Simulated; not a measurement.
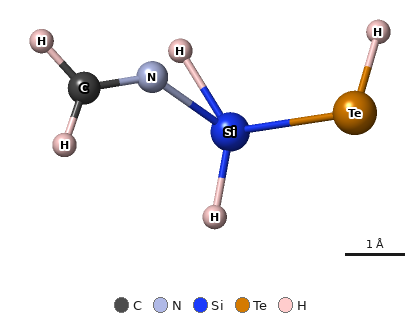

The starting structure (ball-and-stick view, seen on its broad side). Bond lengths as drawn: C–H 1.09 Å, C–N 1.26 Å, H–Si 1.49 to 1.67 Å, H–Te 1.65 Å, N–Si 1.82 Å and Si–Te 2.53 Å.

# Molecular dynamics, with input and output: CH5NSiTe (part 1 of 3)

- system: CH5NSiTe
- method: RHF/def2-SVP

It belongs to a series of runs on one base structure; here: dynamics from the highest image of the converged band.

**The program's output**
```
Engine: dft, aarch64-unknown-linux-gnu
Functional definition: HF
  exchange = exact_x
  correlation = 0
1151 factors; integrals over basis functions are off by at most 3.9e-4 eV
mean field evaluation 1: about -17708.4756 eV, gradient 2.5e1 eV
mean field evaluation 2: about -17708.5624 eV, gradient 2.5e1 eV
mean field evaluation 4: about -17710.7257 eV, gradient 3.7e0 eV
mean field evaluation 8: about -17710.7970 eV, gradient 1.6e-1 eV
mean field evaluation 16: about -17690.1034 eV, gradient 1.8e1 eV
mean field -17710.79742310 eV, -650.8598004891 hartree, gradient 2.0e-5 eV, S^2 0.000000; 0 other end points of the search recorded, 0 dependent functions left out
the calculation of the forces begins
reference -17710.79742310 eV, -650.8598004891 hartree; 28, 28 occupied and 69, 69 virtual orbitals, 1151 factors
md step     0: t =     0.00 fs  T =   300.0 K  F+E_penalty+E_count = -17710.79742310 eV  E_kin = 0.271446 eV  conserved = -17710.52597710 eV  (52 SCF iters)
these checks for a lower state are left out or cut short: starts, cluster_reference, orbital_swaps, neighbouring_geometries, increment
1151 factors; integrals over basis functions are off by at most 3.9e-4 eV
mean field -17710.79491015 eV, -650.8597081402 hartree, gradient 1.3e-5 eV, S^2 0.000000; 0 other end points of the search recorded, 0 dependent functions left out
the calculation of the forces begins
reference -17710.79491015 eV, -650.8597081402 hartree; 28, 28 occupied and 69, 69 virtual orbitals, 1151 factors
md step     1: t =     0.50 fs  T =   297.3 K  F+E_penalty+E_count = -17710.79491015 eV  E_kin = 0.268962 eV  conserved = -17710.52594814 eV  (32 SCF iters)
[... from here on the SCF iterations and repeated set-up lines of each step are left out, up to the last step ...]
md step     2: t =     1.00 fs  T =   289.5 K  F+E_penalty+E_count = -17710.78780554 eV  E_kin = 0.261940 eV  conserved = -17710.52586511 eV  (32 SCF iters)
md step     3: t =     1.50 fs  T =   278.1 K  F+E_penalty+E_count = -17710.77740870 eV  E_kin = 0.251657 eV  conserved = -17710.52575150 eV  (33 SCF iters)
md step     4: t =     2.00 fs  T =   265.1 K  F+E_penalty+E_count = -17710.76548780 eV  E_kin = 0.239844 eV  conserved = -17710.52564355 eV  (32 SCF iters)
md step     5: t =     2.50 fs  T =   252.1 K  F+E_penalty+E_count = -17710.75372113 eV  E_kin = 0.228146 eV  conserved = -17710.52557466 eV  (32 SCF iters)
md step     6: t =     3.00 fs  T =   240.5 K  F+E_penalty+E_count = -17710.74318619 eV  E_kin = 0.217627 eV  conserved = -17710.52555956 eV  (32 SCF iters)
md step     7: t =     3.50 fs  T =   230.5 K  F+E_penalty+E_count = -17710.73413411 eV  E_kin = 0.208546 eV  conserved = -17710.52558775 eV  (31 SCF iters)
md step     8: t =     4.00 fs  T =   221.6 K  F+E_penalty+E_count = -17710.72614406 eV  E_kin = 0.200513 eV  conserved = -17710.52563134 eV  (31 SCF iters)
md step     9: t =     4.50 fs  T =   213.2 K  F+E_penalty+E_count = -17710.71854756 eV  E_kin = 0.192887 eV  conserved = -17710.52566018 eV  (32 SCF iters)
md step    10: t =     5.00 fs  T =   204.7 K  F+E_penalty+E_count = -17710.71089383 eV  E_kin = 0.185239 eV  conserved = -17710.52565515 eV  (31 SCF iters)
md step    11: t =     5.50 fs  T =   196.3 K  F+E_penalty+E_count = -17710.70325332 eV  E_kin = 0.177641 eV  conserved = -17710.52561281 eV  (32 SCF iters)
md step    12: t =     6.00 fs  T =   188.7 K  F+E_penalty+E_count = -17710.69628192 eV  E_kin = 0.170740 eV  conserved = -17710.52554197 eV  (32 SCF iters)
md step    13: t =     6.50 fs  T =   183.1 K  F+E_penalty+E_count = -17710.69109286 eV  E_kin = 0.165637 eV  conserved = -17710.52545620 eV  (33 SCF iters)
md step    14: t =     7.00 fs  T =   180.9 K  F+E_penalty+E_count = -17710.68904667 eV  E_kin = 0.163680 eV  conserved = -17710.52536689 eV  (33 SCF iters)
md step    15: t =     7.50 fs  T =   183.8 K  F+E_penalty+E_count = -17710.69157133 eV  E_kin = 0.166293 eV  conserved = -17710.52527869 eV  (33 SCF iters)
md step    16: t =     8.00 fs  T =   193.3 K  F+E_penalty+E_count = -17710.70009175 eV  E_kin = 0.174905 eV  conserved = -17710.52518635 eV  (33 SCF iters)
md step    17: t =     8.50 fs  T =   211.1 K  F+E_penalty+E_count = -17710.71611601 eV  E_kin = 0.191041 eV  conserved = -17710.52507517 eV  (33 SCF iters)
md step    18: t =     9.00 fs  T =   239.3 K  F+E_penalty+E_count = -17710.74148362 eV  E_kin = 0.216561 eV  conserved = -17710.52492262 eV  (33 SCF iters)
md step    19: t =     9.50 fs  T =   280.8 K  F+E_penalty+E_count = -17710.77874103 eV  E_kin = 0.254034 eV  conserved = -17710.52470739 eV  (37 SCF iters)
md step    20: t =    10.00 fs  T =   339.4 K  F+E_penalty+E_count = -17710.83151580 eV  E_kin = 0.307089 eV  conserved = -17710.52442684 eV  (38 SCF iters)
md step    21: t =    10.50 fs  T =   420.5 K  F+E_penalty+E_count = -17710.90462116 eV  E_kin = 0.380492 eV  conserved = -17710.52412941 eV  (37 SCF iters)
md step    22: t =    11.00 fs  T =   529.9 K  F+E_penalty+E_count = -17711.00342133 eV  E_kin = 0.479467 eV  conserved = -17710.52395416 eV  (37 SCF iters)
md step    23: t =    11.50 fs  T =   671.7 K  F+E_penalty+E_count = -17711.13188299 eV  E_kin = 0.607731 eV  conserved = -17710.52415200 eV  (38 SCF iters)
md step    24: t =    12.00 fs  T =   844.4 K  F+E_penalty+E_count = -17711.28907032 eV  E_kin = 0.764060 eV  conserved = -17710.52500999 eV  (38 SCF iters)
md step    25: t =    12.50 fs  T =  1037.4 K  F+E_penalty+E_count = -17711.46524697 eV  E_kin = 0.938661 eV  conserved = -17710.52658643 eV  (37 SCF iters)
md step    26: t =    13.00 fs  T =  1230.2 K  F+E_penalty+E_count = -17711.64137769 eV  E_kin = 1.113084 eV  conserved = -17710.52829365 eV  (37 SCF iters)
md step    27: t =    13.50 fs  T =  1402.1 K  F+E_penalty+E_count = -17711.79751094 eV  E_kin = 1.268678 eV  conserved = -17710.52883258 eV  (37 SCF iters)
md step    28: t =    14.00 fs  T =  1549.9 K  F+E_penalty+E_count = -17711.92980144 eV  E_kin = 1.402391 eV  conserved = -17710.52741002 eV  (37 SCF iters)
md step    29: t =    14.50 fs  T =  1694.4 K  F+E_penalty+E_count = -17712.05889358 eV  E_kin = 1.533167 eV  conserved = -17710.52572689 eV  (55 SCF iters)
md step    30: t =    15.00 fs  T =  1855.8 K  F+E_penalty+E_count = -17712.20606410 eV  E_kin = 1.679180 eV  conserved = -17710.52688436 eV  (36 SCF iters)
md step    31: t =    15.50 fs  T =  2015.9 K  F+E_penalty+E_count = -17712.35474790 eV  E_kin = 1.824010 eV  conserved = -17710.53073818 eV  (36 SCF iters)
md step    32: t =    16.00 fs  T =  2122.1 K  F+E_penalty+E_count = -17712.45389044 eV  E_kin = 1.920161 eV  conserved = -17710.53372966 eV  (36 SCF iters)
md step    33: t =    16.50 fs  T =  2133.3 K  F+E_penalty+E_count = -17712.46394507 eV  E_kin = 1.930216 eV  conserved = -17710.53372896 eV  (36 SCF iters)
md step    34: t =    17.00 fs  T =  2049.7 K  F+E_penalty+E_count = -17712.38615704 eV  E_kin = 1.854622 eV  conserved = -17710.53153531 eV  (36 SCF iters)
md step    35: t =    17.50 fs  T =  1905.9 K  F+E_penalty+E_count = -17712.25332081 eV  E_kin = 1.724533 eV  conserved = -17710.52878811 eV  (36 SCF iters)
md step    36: t =    18.00 fs  T =  1747.0 K  F+E_penalty+E_count = -17712.10716846 eV  E_kin = 1.580676 eV  conserved = -17710.52649253 eV  (37 SCF iters)
md step    37: t =    18.50 fs  T =  1611.8 K  F+E_penalty+E_count = -17711.98332656 eV  E_kin = 1.458383 eV  conserved = -17710.52494406 eV  (37 SCF iters)
md step    38: t =    19.00 fs  T =  1527.6 K  F+E_penalty+E_count = -17711.90628382 eV  E_kin = 1.382189 eV  conserved = -17710.52409529 eV  (37 SCF iters)
md step    39: t =    19.50 fs  T =  1509.5 K  F+E_penalty+E_count = -17711.88963068 eV  E_kin = 1.365797 eV  conserved = -17710.52383408 eV  (36 SCF iters)
md step    40: t =    20.00 fs  T =  1562.1 K  F+E_penalty+E_count = -17711.93750771 eV  E_kin = 1.413392 eV  conserved = -17710.52411540 eV  (37 SCF iters)
md step    41: t =    20.50 fs  T =  1680.1 K  F+E_penalty+E_count = -17712.04521185 eV  E_kin = 1.520203 eV  conserved = -17710.52500904 eV  (37 SCF iters)
md step    42: t =    21.00 fs  T =  1847.4 K  F+E_penalty+E_count = -17712.19824677 eV  E_kin = 1.671562 eV  conserved = -17710.52668492 eV  (37 SCF iters)
md step    43: t =    21.50 fs  T =  2034.5 K  F+E_penalty+E_count = -17712.37016556 eV  E_kin = 1.840883 eV  conserved = -17710.52928267 eV  (37 SCF iters)
md step    44: t =    22.00 fs  T =  2198.1 K  F+E_penalty+E_count = -17712.52144163 eV  E_kin = 1.988913 eV  conserved = -17710.53252893 eV  (36 SCF iters)
md step    45: t =    22.50 fs  T =  2288.0 K  F+E_penalty+E_count = -17712.60530396 eV  E_kin = 2.070262 eV  conserved = -17710.53504184 eV  (36 SCF iters)
md step    46: t =    23.00 fs  T =  2272.0 K  F+E_penalty+E_count = -17712.58985579 eV  E_kin = 2.055751 eV  conserved = -17710.53410450 eV  (36 SCF iters)
md step    47: t =    23.50 fs  T =  2174.9 K  F+E_penalty+E_count = -17712.49611800 eV  E_kin = 1.967935 eV  conserved = -17710.52818285 eV  (35 SCF iters)
md step    48: t =    24.00 fs  T =  2090.1 K  F+E_penalty+E_count = -17712.41296020 eV  E_kin = 1.891180 eV  conserved = -17710.52178044 eV  (37 SCF iters)
md step    49: t =    24.50 fs  T =  2107.8 K  F+E_penalty+E_count = -17712.42972545 eV  E_kin = 1.907207 eV  conserved = -17710.52251826 eV  (37 SCF iters)
md step    50: t =    25.00 fs  T =  2217.5 K  F+E_penalty+E_count = -17712.53579537 eV  E_kin = 2.006420 eV  conserved = -17710.52937556 eV  (37 SCF iters)
md step    51: t =    25.50 fs  T =  2320.0 K  F+E_penalty+E_count = -17712.63363808 eV  E_kin = 2.099202 eV  conserved = -17710.53443656 eV  (37 SCF iters)
md step    52: t =    26.00 fs  T =  2332.0 K  F+E_penalty+E_count = -17712.64450217 eV  E_kin = 2.110039 eV  conserved = -17710.53446353 eV  (37 SCF iters)
md step    53: t =    26.50 fs  T =  2241.6 K  F+E_penalty+E_count = -17712.55986810 eV  E_kin = 2.028281 eV  conserved = -17710.53158754 eV  (37 SCF iters)
md step    54: t =    27.00 fs  T =  2087.6 K  F+E_penalty+E_count = -17712.41724055 eV  E_kin = 1.888863 eV  conserved = -17710.52837734 eV  (38 SCF iters)
md step    55: t =    27.50 fs  T =  1920.0 K  F+E_penalty+E_count = -17712.26322726 eV  E_kin = 1.737256 eV  conserved = -17710.52597125 eV  (37 SCF iters)
md step    56: t =    28.00 fs  T =  1779.6 K  F+E_penalty+E_count = -17712.13472177 eV  E_kin = 1.610210 eV  conserved = -17710.52451177 eV  (38 SCF iters)
md step    57: t =    28.50 fs  T =  1692.2 K  F+E_penalty+E_count = -17712.05494780 eV  E_kin = 1.531118 eV  conserved = -17710.52383024 eV  (38 SCF iters)
md step    58: t =    29.00 fs  T =  1670.2 K  F+E_penalty+E_count = -17712.03505302 eV  E_kin = 1.511272 eV  conserved = -17710.52378105 eV  (38 SCF iters)
md step    59: t =    29.50 fs  T =  1714.8 K  F+E_penalty+E_count = -17712.07590913 eV  E_kin = 1.551543 eV  conserved = -17710.52436616 eV  (39 SCF iters)
md step    60: t =    30.00 fs  T =  1815.0 K  F+E_penalty+E_count = -17712.16804642 eV  E_kin = 1.642288 eV  conserved = -17710.52575838 eV  (38 SCF iters)
md step    61: t =    30.50 fs  T =  1946.5 K  F+E_penalty+E_count = -17712.28941304 eV  E_kin = 1.761188 eV  conserved = -17710.52822476 eV  (38 SCF iters)
md step    62: t =    31.00 fs  T =  2067.4 K  F+E_penalty+E_count = -17712.40243478 eV  E_kin = 1.870628 eV  conserved = -17710.53180695 eV  (37 SCF iters)
md step    63: t =    31.50 fs  T =  2122.2 K  F+E_penalty+E_count = -17712.45571365 eV  E_kin = 1.920196 eV  conserved = -17710.53551722 eV  (37 SCF iters)
md step    64: t =    32.00 fs  T =  2062.1 K  F+E_penalty+E_count = -17712.40216452 eV  E_kin = 1.865797 eV  conserved = -17710.53636795 eV  (37 SCF iters)
md step    65: t =    32.50 fs  T =  1893.8 K  F+E_penalty+E_count = -17712.24429006 eV  E_kin = 1.713558 eV  conserved = -17710.53073169 eV  (37 SCF iters)
md step    66: t =    33.00 fs  T =  1721.5 K  F+E_penalty+E_count = -17712.07878794 eV  E_kin = 1.557648 eV  conserved = -17710.52113962 eV  (37 SCF iters)
md step    67: t =    33.50 fs  T =  1689.9 K  F+E_penalty+E_count = -17712.04775044 eV  E_kin = 1.529019 eV  conserved = -17710.51873102 eV  (38 SCF iters)
md step    68: t =    34.00 fs  T =  1832.2 K  F+E_penalty+E_count = -17712.18493492 eV  E_kin = 1.657793 eV  conserved = -17710.52714233 eV  (38 SCF iters)
md step    69: t =    34.50 fs  T =  2026.1 K  F+E_penalty+E_count = -17712.36907372 eV  E_kin = 1.833266 eV  conserved = -17710.53580799 eV  (37 SCF iters)
md step    70: t =    35.00 fs  T =  2129.6 K  F+E_penalty+E_count = -17712.46446134 eV  E_kin = 1.926888 eV  conserved = -17710.53757315 eV  (37 SCF iters)
md step    71: t =    35.50 fs  T =  2094.3 K  F+E_penalty+E_count = -17712.42944312 eV  E_kin = 1.894954 eV  conserved = -17710.53448939 eV  (37 SCF iters)
md step    72: t =    36.00 fs  T =  1954.3 K  F+E_penalty+E_count = -17712.29872705 eV  E_kin = 1.768314 eV  conserved = -17710.53041264 eV  (37 SCF iters)
md step    73: t =    36.50 fs  T =  1770.3 K  F+E_penalty+E_count = -17712.12896984 eV  E_kin = 1.601761 eV  conserved = -17710.52720842 eV  (38 SCF iters)
md step    74: t =    37.00 fs  T =  1594.6 K  F+E_penalty+E_count = -17711.96798061 eV  E_kin = 1.442793 eV  conserved = -17710.52518791 eV  (37 SCF iters)
md step    75: t =    37.50 fs  T =  1462.3 K  F+E_penalty+E_count = -17711.84720082 eV  E_kin = 1.323078 eV  conserved = -17710.52412257 eV  (37 SCF iters)
md step    76: t =    38.00 fs  T =  1392.4 K  F+E_penalty+E_count = -17711.78363647 eV  E_kin = 1.259877 eV  conserved = -17710.52375961 eV  (37 SCF iters)
md step    77: t =    38.50 fs  T =  1391.5 K  F+E_penalty+E_count = -17711.78307142 eV  E_kin = 1.259086 eV  conserved = -17710.52398581 eV  (38 SCF iters)
md step    78: t =    39.00 fs  T =  1455.3 K  F+E_penalty+E_count = -17711.84163898 eV  E_kin = 1.316785 eV  conserved = -17710.52485348 eV  (38 SCF iters)
md step    79: t =    39.50 fs  T =  1567.9 K  F+E_penalty+E_count = -17711.94518143 eV  E_kin = 1.418640 eV  conserved = -17710.52654186 eV  (38 SCF iters)
md step    80: t =    40.00 fs  T =  1699.7 K  F+E_penalty+E_count = -17712.06708459 eV  E_kin = 1.537892 eV  conserved = -17710.52919305 eV  (40 SCF iters)
md step    81: t =    40.50 fs  T =  1806.9 K  F+E_penalty+E_count = -17712.16734633 eV  E_kin = 1.634885 eV  conserved = -17710.53246165 eV  (38 SCF iters)
md step    82: t =    41.00 fs  T =  1840.2 K  F+E_penalty+E_count = -17712.19977573 eV  E_kin = 1.665038 eV  conserved = -17710.53473783 eV  (38 SCF iters)
md step    83: t =    41.50 fs  T =  1773.4 K  F+E_penalty+E_count = -17712.13762636 eV  E_kin = 1.604627 eV  conserved = -17710.53299898 eV  (37 SCF iters)
md step    84: t =    42.00 fs  T =  1646.2 K  F+E_penalty+E_count = -17712.01545530 eV  E_kin = 1.489537 eV  conserved = -17710.52591849 eV  (37 SCF iters)
md step    85: t =    42.50 fs  T =  1570.0 K  F+E_penalty+E_count = -17711.93974394 eV  E_kin = 1.420560 eV  conserved = -17710.51918374 eV  (36 SCF iters)
md step    86: t =    43.00 fs  T =  1640.0 K  F+E_penalty+E_count = -17712.00494902 eV  E_kin = 1.483913 eV  conserved = -17710.52103645 eV  (36 SCF iters)
md step    87: t =    43.50 fs  T =  1830.2 K  F+E_penalty+E_count = -17712.18524748 eV  E_kin = 1.656013 eV  conserved = -17710.52923484 eV  (36 SCF iters)
md step    88: t =    44.00 fs  T =  2020.8 K  F+E_penalty+E_count = -17712.36337897 eV  E_kin = 1.828430 eV  conserved = -17710.53494945 eV  (37 SCF iters)
md step    89: t =    44.50 fs  T =  2115.8 K  F+E_penalty+E_count = -17712.44970954 eV  E_kin = 1.914460 eV  conserved = -17710.53524964 eV  (37 SCF iters)
md step    90: t =    45.00 fs  T =  2098.0 K  F+E_penalty+E_count = -17712.43093065 eV  E_kin = 1.898324 eV  conserved = -17710.53260703 eV  (37 SCF iters)
md step    91: t =    45.50 fs  T =  2001.8 K  F+E_penalty+E_count = -17712.34088531 eV  E_kin = 1.811283 eV  conserved = -17710.52960214 eV  (37 SCF iters)
md step    92: t =    46.00 fs  T =  1874.0 K  F+E_penalty+E_count = -17712.22296399 eV  E_kin = 1.695661 eV  conserved = -17710.52730292 eV  (38 SCF iters)
md step    93: t =    46.50 fs  T =  1753.2 K  F+E_penalty+E_count = -17712.11218849 eV  E_kin = 1.586354 eV  conserved = -17710.52583408 eV  (37 SCF iters)
md step    94: t =    47.00 fs  T =  1665.2 K  F+E_penalty+E_count = -17712.03169928 eV  E_kin = 1.506667 eV  conserved = -17710.52503242 eV  (38 SCF iters)
md step    95: t =    47.50 fs  T =  1624.2 K  F+E_penalty+E_count = -17711.99437629 eV  E_kin = 1.469628 eV  conserved = -17710.52474784 eV  (38 SCF iters)
md step    96: t =    48.00 fs  T =  1635.5 K  F+E_penalty+E_count = -17712.00476064 eV  E_kin = 1.479825 eV  conserved = -17710.52493578 eV  (38 SCF iters)
md step    97: t =    48.50 fs  T =  1695.3 K  F+E_penalty+E_count = -17712.05963365 eV  E_kin = 1.533962 eV  conserved = -17710.52567150 eV  (39 SCF iters)
```

Cost: the run behind this (9 atoms in its input) needed 4.8 min of wall time on 2 threads of Arm Neoverse V1, with a peak memory of 0.2 GiB. Launch command: `dft run input.yaml --threads 2 --pin off --max-ram 3072MiB --backend cpu --events-out ev --progress --plain --runs-dir out`. The host was shared, and the program was a development build.
